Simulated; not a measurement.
# Gap series from Co(0001) / 4.0 Å vacuum / Co(0001)

Aim: how fast does the conductance fall with the vacuum gap, starting from Co(0001) / 4.0 Å vacuum / Co(0001)?

Main program and level: unnamed code; plane-wave DFT, PBE, PAW files, collinear spin; density and current solved under bias between two reservoirs (Landauer), atoms on ideal sites; PAW set soft_1.

### Step 1. Starting point

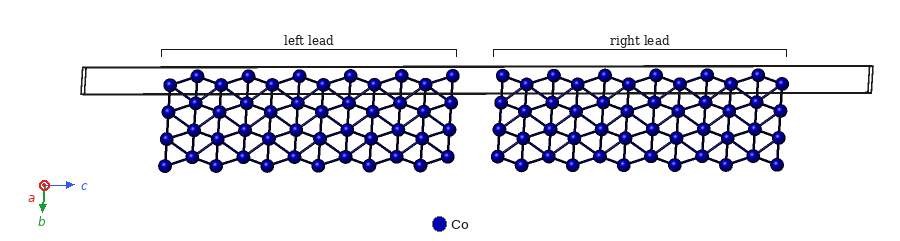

Start, viewed from the side, with the c axis across the page; cobalt blue. 1×4×1 cells are drawn.

The cell holds 24 atoms: 24 Co. Cell: a = 2.505 Å, b = 2.505 Å, c = 62.982 Å, α = 90.0°, β = 90.0°, γ = 120.0°. It derives from Co. Regions: left lead, 12 atoms (12 Co); right lead, 12 atoms (12 Co). Vacuum lies along c.

### Step 2. Gap of 4.0 Å

The density is solved on a 9×9 mesh with one point along the slab's normal, since vacuum closes the cell; the transmission takes a finer 20×20 mesh, because tunnelling weighs small parts of the zone. The current is taken at 300 K, and the energy step of 0.036 eV resolves that Fermi function; the density is filled with the wider smearing of 0.1 eV, which the coarser mesh needs. The outer part of each lead acts as a reservoir.

File input.yaml:

```yaml
crystal:
  lattice:
    - [2.5054, 0.0, 0.0]
    - [-1.2527, 2.1697400466, 0.0]
    - [0.0, 0.0, 62.9823]
  atoms:
    - { symbol: Co, position: [0.3333333333, 0.6666666667, 0.1111423368], spin: 2.0 }
    - { symbol: Co, position: [0.6666666667, 0.3333333333, 0.1436062195], spin: 2.0 }
    - { symbol: Co, position: [0.3333333333, 0.6666666667, 0.1760701022], spin: 2.0 }
    - { symbol: Co, position: [0.6666666667, 0.3333333333, 0.2085339849], spin: 2.0 }
    - { symbol: Co, position: [0.3333333333, 0.6666666667, 0.2409978677], spin: 2.0 }
    - { symbol: Co, position: [0.6666666667, 0.3333333333, 0.2734617504], spin: 2.0 }
    - { symbol: Co, position: [0.3333333333, 0.6666666667, 0.3059256331], spin: 2.0 }
    - { symbol: Co, position: [0.6666666667, 0.3333333333, 0.3383895158], spin: 2.0 }
    - { symbol: Co, position: [0.3333333333, 0.6666666667, 0.3708533985], spin: 2.0 }
    - { symbol: Co, position: [0.6666666667, 0.3333333333, 0.4033172812], spin: 2.0 }
    - { symbol: Co, position: [0.3333333333, 0.6666666667, 0.4357811639], spin: 2.0 }
    - { symbol: Co, position: [0.6666666667, 0.3333333333, 0.4682450466], spin: 2.0 }
    - { symbol: Co, position: [0.6666666667, 0.3333333333, 0.5317549534], spin: 2.0 }
    - { symbol: Co, position: [0.3333333333, 0.6666666667, 0.5642188361], spin: 2.0 }
    - { symbol: Co, position: [0.6666666667, 0.3333333333, 0.5966827188], spin: 2.0 }
    - { symbol: Co, position: [0.3333333333, 0.6666666667, 0.6291466015], spin: 2.0 }
    - { symbol: Co, position: [0.6666666667, 0.3333333333, 0.6616104842], spin: 2.0 }
    - { symbol: Co, position: [0.3333333333, 0.6666666667, 0.6940743669], spin: 2.0 }
    - { symbol: Co, position: [0.6666666667, 0.3333333333, 0.7265382496], spin: 2.0 }
    - { symbol: Co, position: [0.3333333333, 0.6666666667, 0.7590021323], spin: 2.0 }
    - { symbol: Co, position: [0.6666666667, 0.3333333333, 0.7914660151], spin: 2.0 }
    - { symbol: Co, position: [0.3333333333, 0.6666666667, 0.8239298978], spin: 2.0 }
    - { symbol: Co, position: [0.6666666667, 0.3333333333, 0.8563937805], spin: 2.0 }
    - { symbol: Co, position: [0.3333333333, 0.6666666667, 0.8888576632], spin: 2.0 }
magnetization:
  spin_polarized: true
kpoints:
  mp_grid: { grid: [9, 9, 1] }
hamiltonian:
  xc: pbe
  pseudopotentials: { kind: paw, paw: { folder: soft_1 } }
scf:
  occupations: { method: fermi_dirac, width: 0.1 }
  max_iter: 80
output:
  current_voltage:
    leads: [[5, 7], [17, 19]]
    bias: [0.4, 0.8]
    kmesh: [20, 20]
    de: 0.036
    electrode_ends: [11, 12]
  write_potential: true
  write_density: true
  volumetric_format: npy
  elf: true
```

Launch:

```sh
> dft run input.yaml --threads 4 --pin off --max-ram 15360MiB --backend cpu --events-out ev --progress --plain --runs-dir out
```

Numbers of over 12 decimals in the logs are rounded to 6 here.

The log of the run:

```text
Engine: dft, aarch64-unknown-linux-gnu
Pseudopotentials: kind: paw
Pseudopotential: Co, paw, valence charge 17, recommended cutoff 420 eV (normal), soft_1/Co.paw
Functional definition: PBE
  parameter kappa = 0.804
  parameter beta = 0.066725
  exchange = pbe_x(kappa = kappa, mu = beta*pi^2/3)
  correlation = pbe_c(beta = beta)
Crystal: 24 atoms, lattice volume = 342.376 Å³
Basis set: ecut = 420 eV, 6673 PW (Γ)
Bands: 274, of which v1, the nominal top of the filled ones, is band 204 counted from 1 (203 counted from 0)
Symmetry: 12 space group operations
Space group: P-6m2 (ITA 187), of the structure as read, at distance tolerance 7.0e-5 Å
Magnetic group: BNS 187.209 (UNI 1439), of the structure as read, at distance tolerance 7.0e-5 Å
k-points: 12 of 81 (time reversal used)
Non-local potential: Co, projectors of the file, l = 0: 3, l = 1: 2, l = 2: 3, l = 3: 1
PAW form: soft (Blöchl's): semilocal exchange-correlation on the pseudo side does not see the compensation charge
PAW one-centre angular grid: Co, 590 points (default); XC on 64 Gauss nodes
Initial density: superposition of atomic densities (neutral atoms: chi_scale 0, normalization atom)
Starting moments: Σ|m| = 48 μB on 24 of 24 sites
Initial wavefunctions: pseudopotential atomic-orbital guess
Functional: x = pbe(κ = 0.804, μ = 0.219515), c = pbe(β = 0.066725)
SCF iter   1: F=—  HF=-123016.700279 eV  |F-HF|=—  |Δ(HF+E_count)|=         —  Δρ=5.35e-2 (↑3.15e-2 ↓5.35e-2)  dr2=4.40e1  dr2_m=1.32e0  M=42.804 μB ∫|m|=44.462 μB  β_m=0.30  ethr=3.10e-3  ⟨swp⟩=6.5  Hψ=25537  notcnv=0  defer=429
Mixer restart at iter 1: flushing history
preconditioner: auto → LDOS  [metal: Δε(μ)=0.007 eV  Ē_g=8.295 eV  σ=0.100 eV  W_gap=0.02  n_scr=56 (ndim 8)  ℏωp=29.5 eV  f_vac=0.195  D(μ)=26.11/eV (n_scr^D=356)]
spin=Collinear: LDOS preconditioning applied to the charge; magnetization (m = ρ↑ − ρ↓) channel mixes plain (no charge-response kernel on spin).
SCF iter   2: F=—  HF=-123009.972282 eV  |F-HF|=—  |Δ(HF+E_count)|=    6.73e0  Δρ=2.78e-2 (↑2.78e-2 ↓1.35e-2)  dr2=3.85e0  dr2_m=7.29e-1  M=42.747 μB ∫|m|=44.931 μB  β_m=0.30  ethr=3.10e-3  ⟨swp⟩=2.8  Hψ=10923  notcnv=0  defer=773
SCF iter   3: F=—  HF=-123015.960031 eV  |F-HF|=—  |Δ(HF+E_count)|=    5.99e0  Δρ=1.59e-2 (↑1.59e-2 ↓9.66e-3)  dr2=1.30e0  dr2_m=2.34e-1  M=41.811 μB ∫|m|=44.350 μB  β_m=0.51  ethr=9.44e-4  ⟨swp⟩=2.6  Hψ=9387  notcnv=0  defer=775
SCF iter   4: F=—  HF=-123023.597933 eV  |F-HF|=—  |Δ(HF+E_count)|=    7.64e0  Δρ=1.19e-2 (↑5.62e-3 ↓1.19e-2)  dr2=4.51e-1  dr2_m=1.12e-1  M=39.713 μB ∫|m|=43.243 μB  β_m=0.75  ethr=3.19e-4  ⟨swp⟩=2.8  Hψ=10481  notcnv=0  defer=775
SCF iter   5: F=—  HF=-123025.183927 eV  |F-HF|=—  |Δ(HF+E_count)|=    1.59e0  Δρ=5.79e-3 (↑5.77e-3 ↓5.79e-3)  dr2=5.15e-1  dr2_m=1.56e-2  M=38.650 μB ∫|m|=42.716 μB  β_m=0.74  ethr=1.11e-4  ⟨swp⟩=2.2  Hψ=12240  notcnv=0  defer=781
SCF iter   6: F=—  HF=-123025.021634 eV  |F-HF|=—  |Δ(HF+E_count)|=   1.62e-1  Δρ=8.99e-3 (↑6.69e-3 ↓8.99e-3)  dr2=4.65e-1  dr2_m=1.70e-2  M=38.134 μB ∫|m|=42.533 μB  β_m=0.59  ethr=1.11e-4  ⟨swp⟩=2.6  Hψ=12554  notcnv=0  defer=806
SCF iter   7: F=—  HF=-123025.144018 eV  |F-HF|=—  |Δ(HF+E_count)|=   1.22e-1  Δρ=1.88e-3 (↑1.73e-3 ↓1.88e-3)  dr2=2.54e-2  dr2_m=6.22e-4  M=38.346 μB ∫|m|=42.597 μB  β_m=0.55  ethr=1.11e-4  ⟨swp⟩=2.0  Hψ=9989  notcnv=0  defer=806
SCF iter   8: F=—  HF=-123025.156554 eV  |F-HF|=—  |Δ(HF+E_count)|=   1.25e-2  Δρ=5.70e-4 (↑5.70e-4 ↓3.28e-4)  dr2=1.61e-3  dr2_m=1.23e-4  M=38.431 μB ∫|m|=42.637 μB  β_m=0.60  ethr=6.21e-6  ⟨swp⟩=2.7  Hψ=12269  notcnv=0  defer=805
SCF iter   9: F=—  HF=-123025.156888 eV  |F-HF|=—  |Δ(HF+E_count)|=   3.34e-4  Δρ=2.48e-4 (↑2.48e-4 ↓1.54e-4)  dr2=2.89e-4  dr2_m=3.17e-5  M=38.444 μB ∫|m|=42.641 μB  β_m=0.57  ethr=3.95e-7  ⟨swp⟩=2.2  Hψ=10336  notcnv=0  defer=802
SCF iter  10: F=—  HF=-123025.156830 eV  |F-HF|=—  |Δ(HF+E_count)|=   5.78e-5  Δρ=6.96e-5 (↑5.76e-5 ↓6.96e-5)  dr2=1.12e-4  dr2_m=8.56e-6  M=38.445 μB ∫|m|=42.641 μB  β_m=0.65  ethr=7.09e-8  ⟨swp⟩=2.8  Hψ=11898  notcnv=0  defer=803
SCF iter  11: F=—  HF=-123025.156843 eV  |F-HF|=—  |Δ(HF+E_count)|=   1.36e-5  Δρ=3.50e-5 (↑3.41e-5 ↓3.50e-5)  dr2=1.55e-5  dr2_m=4.35e-7  M=38.442 μB ∫|m|=42.640 μB  β_m=0.58  ethr=2.75e-8  ⟨swp⟩=1.7  Hψ=7444  notcnv=0  defer=803
SCF iter  12: F=—  HF=-123025.156842 eV  |F-HF|=—  |Δ(HF+E_count)|=   9.31e-7  Δρ=1.20e-5 (↑1.05e-5 ↓1.20e-5)  dr2=1.62e-6  dr2_m=1.98e-7  M=38.441 μB ∫|m|=42.640 μB  β_m=0.61  ethr=3.79e-9  ⟨swp⟩=2.3  Hψ=9854  notcnv=0  defer=803
SCF iter  13: F=—  HF=-123025.156843 eV  |F-HF|=—  |Δ(HF+E_count)|=   5.11e-7  Δρ=9.21e-6 (↑9.21e-6 ↓7.26e-6)  dr2=6.62e-7  dr2_m=6.37e-8  M=38.441 μB ∫|m|=42.640 μB  β_m=0.56  ethr=3.98e-10  ⟨swp⟩=2.7  Hψ=11765  notcnv=0  defer=803
SCF iter  14: F=—  HF=-123025.156843 eV  |F-HF|=—  |Δ(HF+E_count)|=   1.70e-8  Δρ=5.13e-6 (↑5.13e-6 ↓4.90e-6)  dr2=2.86e-7  dr2_m=2.41e-8  M=38.441 μB ∫|m|=42.640 μB  β_m=0.58  ethr=1.62e-10  ⟨swp⟩=2.5  Hψ=11678  notcnv=0  defer=803
SCF iter  15: F=—  HF=-123025.156843 eV  |F-HF|=—  |Δ(HF+E_count)|=   7.87e-8  Δρ=2.74e-6 (↑2.07e-6 ↓2.74e-6)  dr2=3.53e-8  dr2_m=7.61e-9  M=38.441 μB ∫|m|=42.640 μB  β_m=0.53  ethr=7.01e-11  ⟨swp⟩=2.5  Hψ=10096  notcnv=0  defer=803
SCF iter  16: F=-123025.156843 eV  HF=-123025.156843 eV  |F-HF|=6.07e-8  |Δ(HF+E_count)|=   1.95e-9  Δρ=2.01e-6 (↑1.04e-6 ↓2.01e-6)  dr2=6.81e-8  dr2_m=2.20e-9  M=38.441 μB ∫|m|=42.640 μB  ethr=8.64e-12  ⟨swp⟩=11.9  Hψ=36841  notcnv=0
SCF 1 converged in 16 iterations: F = -123025.156843 eV  dr2 = 6.81e-8
  greatest PAW one-centre occupation: 1.001 electrons in one spin orbital (limit 2), on the Co atom at site 12 (counted from 0), in its partial waves of l = 1
bias +0 V, iteration  1: dr2 8.92e-2 eV, mean Fermi level 13.1385 eV
bias +0 V, iteration  2: dr2 4.01e-2 eV, mean Fermi level 13.1399 eV
bias +0 V, iteration  3: dr2 6.23e-3 eV, mean Fermi level 13.1368 eV
bias +0 V, iteration  4: dr2 1.44e-3 eV, mean Fermi level 13.1427 eV
bias +0 V, iteration  5: dr2 4.11e-4 eV, mean Fermi level 13.1411 eV
bias +0 V, iteration  6: dr2 5.79e-5 eV, mean Fermi level 13.1389 eV
bias +0 V, iteration  7: dr2 2.31e-5 eV, mean Fermi level 13.1393 eV
bias +0 V, iteration  8: dr2 2.48e-5 eV, mean Fermi level 13.1399 eV
bias +0 V, iteration  9: dr2 4.17e-6 eV, mean Fermi level 13.1401 eV
bias +0 V, iteration 10: dr2 1.31e-6 eV, mean Fermi level 13.1400 eV
bias +0 V, iteration 11: dr2 1.41e-6 eV, mean Fermi level 13.1400 eV
bias +0 V, iteration 12: dr2 7.71e-7 eV, mean Fermi level 13.1400 eV
bias +0 V, iteration 13: dr2 1.63e-7 eV, mean Fermi level 13.1399 eV
bias +0 V, iteration 14: dr2 4.61e-8 eV, mean Fermi level 13.1400 eV
bias +0.4 V, iteration  1: dr2 5.34e2 eV, mean Fermi level 13.1363 eV
bias +0.4 V, iteration  2: dr2 2.30e2 eV, mean Fermi level 13.1434 eV
bias +0.4 V, iteration  3: dr2 1.48e0 eV, mean Fermi level 13.1431 eV
bias +0.4 V, iteration  4: dr2 1.17e0 eV, mean Fermi level 13.1379 eV
bias +0.4 V, iteration  5: dr2 5.40e-2 eV, mean Fermi level 13.1527 eV
bias +0.4 V, iteration  6: dr2 8.99e-3 eV, mean Fermi level 13.1391 eV
bias +0.4 V, iteration  7: dr2 4.93e-2 eV, mean Fermi level 13.1434 eV
bias +0.4 V, iteration  8: dr2 3.77e-3 eV, mean Fermi level 13.1375 eV
bias +0.4 V, iteration  9: dr2 1.77e-3 eV, mean Fermi level 13.1439 eV
bias +0.4 V, iteration 10: dr2 1.51e-3 eV, mean Fermi level 13.1424 eV
bias +0.4 V, iteration 11: dr2 5.86e-4 eV, mean Fermi level 13.1422 eV
bias +0.4 V, iteration 12: dr2 5.65e-5 eV, mean Fermi level 13.1420 eV
bias +0.4 V, iteration 13: dr2 1.95e-5 eV, mean Fermi level 13.1420 eV
bias +0.4 V, iteration 14: dr2 5.51e-6 eV, mean Fermi level 13.1420 eV
bias +0.4 V, iteration 15: dr2 2.43e-6 eV, mean Fermi level 13.1420 eV
bias +0.4 V, iteration 16: dr2 1.04e-6 eV, mean Fermi level 13.1420 eV
bias +0.4 V, iteration 17: dr2 2.90e-7 eV, mean Fermi level 13.1420 eV
bias +0.4 V, iteration 18: dr2 6.45e-8 eV, mean Fermi level 13.1420 eV
bias +0.8 V, iteration  1: dr2 5.14e-1 eV, mean Fermi level 13.1434 eV
bias +0.8 V, iteration  2: dr2 2.89e-1 eV, mean Fermi level 13.1444 eV
bias +0.8 V, iteration  3: dr2 4.71e-3 eV, mean Fermi level 13.1430 eV
bias +0.8 V, iteration  4: dr2 1.00e-2 eV, mean Fermi level 13.1452 eV
bias +0.8 V, iteration  5: dr2 9.82e-3 eV, mean Fermi level 13.1431 eV
bias +0.8 V, iteration  6: dr2 2.94e-3 eV, mean Fermi level 13.1440 eV
bias +0.8 V, iteration  7: dr2 1.88e-3 eV, mean Fermi level 13.1436 eV
bias +0.8 V, iteration  8: dr2 3.04e-4 eV, mean Fermi level 13.1439 eV
bias +0.8 V, iteration  9: dr2 9.34e-6 eV, mean Fermi level 13.1437 eV
bias +0.8 V, iteration 10: dr2 8.78e-6 eV, mean Fermi level 13.1438 eV
bias +0.8 V, iteration 11: dr2 8.77e-6 eV, mean Fermi level 13.1437 eV
bias +0.8 V, iteration 12: dr2 4.57e-6 eV, mean Fermi level 13.1437 eV
bias +0.8 V, iteration 13: dr2 6.66e-7 eV, mean Fermi level 13.1437 eV
bias +0.8 V, iteration 14: dr2 2.81e-7 eV, mean Fermi level 13.1437 eV
bias +0.8 V, iteration 15: dr2 5.99e-8 eV, mean Fermi level 13.1437 eV
transmission: 284 of 2816 steps passed
transmission: 564 of 2816 steps passed
[...]
transmission: 2816 of 2816 steps passed
WARN: The output density's exchange-correlation potential varies sharply where the density is thin. Do not read a vacuum level from v_tot or v_xc, or from such a field of the output density. On a cell that repeats whose density bears no net charge and no dipole along the vacuum's axis use v_es (v_loc + v_h of the components); under efield.dipole_correction with no amplitude use v_es + v_field, which holds any externa [...]
SCF converged after 16 iterations
Magnetization: 38.4407 μB (223.2203 up, 184.7797 down)
Absolute magnetization: 42.6871 μB (∫|ρ↑−ρ↓|, with the PAW one-centre terms)
Spin contamination: 0.7555 ħ² per cell (⟨S²⟩ above its minimum at these occupations)
Per-site moments (μB) at R_I (Å): [(1.770374, 1.033141), (1.688324, 1.033141), (1.650530, 1.033141), (1.656264, 1.033141), (1.655032, 1.033141), (1.652862, 1.033141), (1.654135, 1.033141), (1.656349, 1.033141), (1.655580, 1.033141), (1.647813, 1.033141), (1.684803, 1.033141), (1.775922, 1.033141), (1.775922, 1.033141), (1.684803, 1.033141), (1.647813, 1.033141), (1.655580, 1.033141), (1.656349, 1.033141), (1.654135, 1.033141), (1.652862, 1.033141), (1.655032, 1.033141), (1.656264, 1.033141), (1.650530, 1.033141), (1.688324, 1.033141), (1.770374, 1.033141)]
Free energy (F): -123025.156843 eV
Harris-Foulkes:  -123025.156843 eV  (|F-HF|=6.07e-8)
Internal energy: -123024.344869 eV  (E = F + TS)
E sigma→0 (E₀):  -123024.750856 eV
Entropy (-TS):   -0.811974 eV (-33.832 meV/atom)
Fermi energy:    13.136484 eV
--- Per-component energies (eV) ---
  E_band       = -8107.827208
  E_kinetic    = 6984.758150
  E_local      = -975683.098944  (includes V_loc(G=0)·N_el)
  E_nonlocal   = 10429.391270
  E_hartree    = 483150.492164
  E_xc         = -2202.066951
  E_vxc        = -2833.352835  (∫ρ·V_xc dr)
  E_paw        = -37720.302941  (= ΣΔE_a)
  E_vpaw       = -13306.774656  (= ΣTr[D̂ρ^β])
  E_aug_tail   = -0.000323  (compensation charges beyond the density's cutoff)
  E_ewald      = 392016.482706
  E_smearing   = -0.811974  (= −TS)
  E_closure    = 0.000000  (closes the sum)
  Σ components = -123025.156843   (vs F -123025.156843, Δ=0.00e0)
--- Band table (eV; the first three rows and the last of 24) ---
  k-point 0 ↑: bands = [... 200 lower, 11.5983, 11.5987, 11.5987, 11.6304, 11.7483, 11.7483, 11.7488, 11.7488, ... 66 higher]
  k-point 1 ↑: bands = [... 200 lower, 11.4014, 11.4019, 11.4258, 11.5014, 11.5419, 11.5546, 11.5552, 11.6266, ... 66 higher]
  k-point 2 ↑: bands = [... 200 lower, 11.5027, 11.5028, 11.5401, 11.5406, 11.6147, 11.6153, 11.6255, 11.6788, ... 66 higher]
  k-point 11 ↓: bands = [... 200 lower, 14.0286, 14.0288, 14.0742, 14.0754, 14.0762, 14.0769, 14.0821, 14.0830, ... 66 higher]
--- Current–voltage curve ---
  leads      : [5, 7] from 7.00 to 29.49 and [17, 19] from 33.49 to 55.98 Å, reservoirs outside 21.31 and 41.67
  electrodes : end at 29.49 and 33.49 Å
  density    : 289 bands, filled at a thermal energy of 1.000e-1 eV; current at 300 K
  bias (V)   current (A)   every other point   every other energy   edges, levels   drop (V)   electrons moved   misfit (meV)   iterations
        +0      0.0000e0            0.0000e0             0.0000e0        0.0000e0     +0.000            0.00e0           45.1   14
      +0.4     5.0485e-6           4.9818e-6            5.0639e-6       3.8847e-8     +0.351           3.35e-3           65.5   18
      +0.8     9.4643e-6           9.6778e-6            9.5274e-6       2.3569e-7     +0.711           8.45e-3           72.3   15
  At 0 V the conductance is 1.6522e-5 S, 3.0393e14 S/m².
```

The job ended after 26 min (4 threads of Arm Neoverse V1, shared host; peak memory 4 GiB).

The column dr2 measures how far the density is from self-consistency, as an energy; F and HF (Harris–Foulkes) agree once it is small.

Numbers from this step:

- free energy: -123025.1568 eV
- energy at zero smearing: -123024.7509 eV
- Fermi energy: 13.14 eV
- magnetization: 38.44 μB
- absolute magnetization: 42.69 μB
- conductance at 0 V: 3.04e14 S/m²
- conductance at 0 V per cell: 0.2132 G₀
- current at 0.4 V: 5.05e-6 A
- voltage drop at 0.4 V: 0.3510 V
- current at 0.8 V: 9.46e-6 A
- voltage drop at 0.8 V: 0.7109 V
- cell area: 5.436 Å²
- I/V at the lowest positive bias, per cell: 0.1629 G₀

Cell area 5.436 Å². Table of current through one cell by bias:

```tsv
bias (V)	I (μA)	current ampere up (μA)	current_ampere down (μA)
0.000	0	0	0
0.400	5.05	2.94	2.11
0.800	9.46	5.59	3.88
```

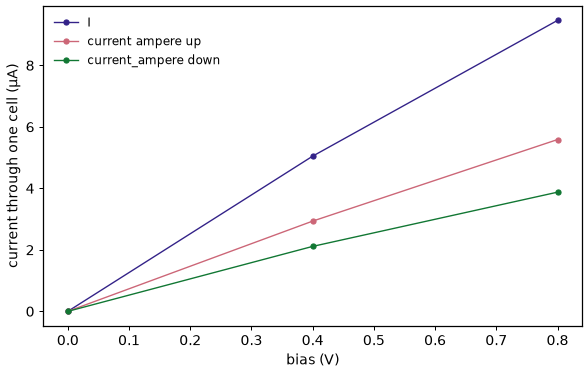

Current through one cell against bias.

Curves for up to five of the biases; the window between the two Fermi levels is ±V/2. The transmission per spin, zone mean, spin up by energy, zero at the mean Fermi level; read off at these points:

```tsv
energy (eV)	0 V	0.4 V	0.8 V
-0.60	-	-	0.120
-0.50	-	-	0.146
-0.40	-	0.160	0.159
-0.30	-	0.169	0.156
-0.20	0.182	0.177	0.170
-0.10	0.190	0.187	0.171
-0.07	0.193	0.188	0.165
0.00	0.195	0.193	0.180
0.10	0.201	0.185	0.188
0.20	0.210	0.198	0.197
0.30	-	0.211	0.196
0.40	-	0.224	0.210
0.50	-	-	0.214
0.60	-	-	0.225
```

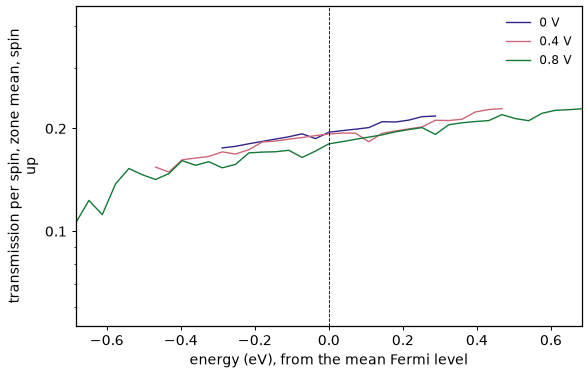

Transmission per spin, zone mean, spin up against energy.

Curves for up to five of the biases; the window between the two Fermi levels is ±V/2. Transmission per spin, zone mean, spin down against energy, zero at the mean Fermi level; read off at these points:

```tsv
energy (eV)	0 V	0.4 V	0.8 V
-0.60	-	-	0.0513
-0.50	-	-	0.0765
-0.40	-	0.0876	0.104
-0.36	-	0.109	0.0882
-0.30	-	0.0707	0.105
-0.29	-	0.0679	0.113
-0.20	0.152	0.0674	0.0893
-0.10	0.201	0.116	0.0615
-0.04	0.257	0.138	0.0799
0.00	0.227	0.157	0.0832
0.07	0.247	0.135	0.128
0.10	0.248	0.163	0.166
0.20	0.191	0.184	0.172
0.22	0.190	0.184	0.168
0.29	-	0.151	0.220
0.30	-	0.150	0.216
0.40	-	0.167	0.166
0.50	-	-	0.177
0.60	-	-	0.169
```

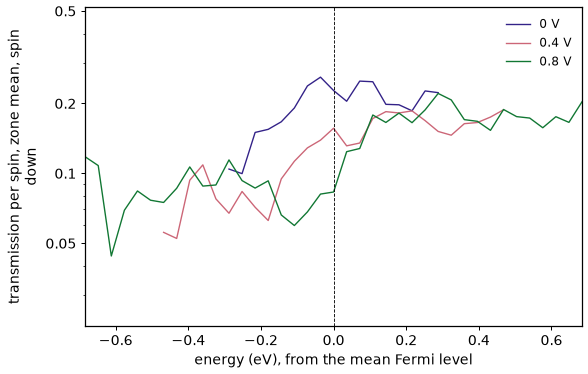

Transmission per spin, zone mean, spin down against energy.

Open channels of the leads at 0 V, zone mean against energy, zero at the Fermi level:

```tsv
energy (eV)	channels left up	channels_left down	channels right up	channels_right down
-0.288	0.557	1.21	0.557	1.21
-0.252	0.555	1.28	0.555	1.28
-0.216	0.555	1.31	0.555	1.31
-0.180	0.54	1.19	0.54	1.19
-0.144	0.54	1.27	0.54	1.27
-0.108	0.54	1.32	0.54	1.32
-0.072	0.54	1.41	0.54	1.41
-0.036	0.51	1.35	0.51	1.35
0.000	0.54	1.32	0.54	1.32
0.036	0.54	1.27	0.54	1.27
0.072	0.54	1.29	0.54	1.29
0.108	0.6	1.26	0.6	1.26
0.144	0.6	1.23	0.6	1.23
0.180	0.6	1.28	0.6	1.28
0.216	0.66	1.27	0.66	1.27
0.252	0.72	1.26	0.72	1.26
0.288	0.705	1.20	0.705	1.20
```

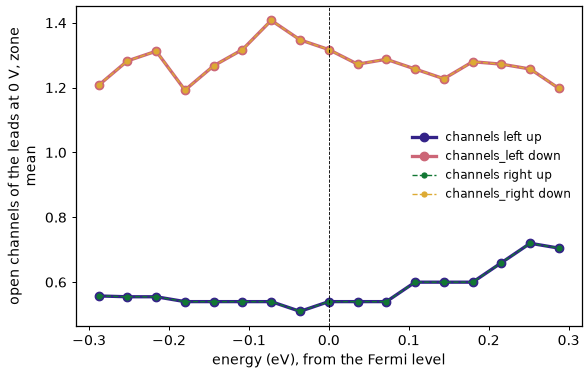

Open channels of the leads at 0 V, zone mean against energy.

(Part 1 of 2 ends here.)

[Logs are printed without paths, hosts, clocks, repeated set-up lines and the standing remarks that a program may print on its own settings, such as how far it seeks lower states.]

[Hosts, paths, dates, database ids (printed as entryN), source tags and the programs' standing remarks are cut or masked in the printed files.]
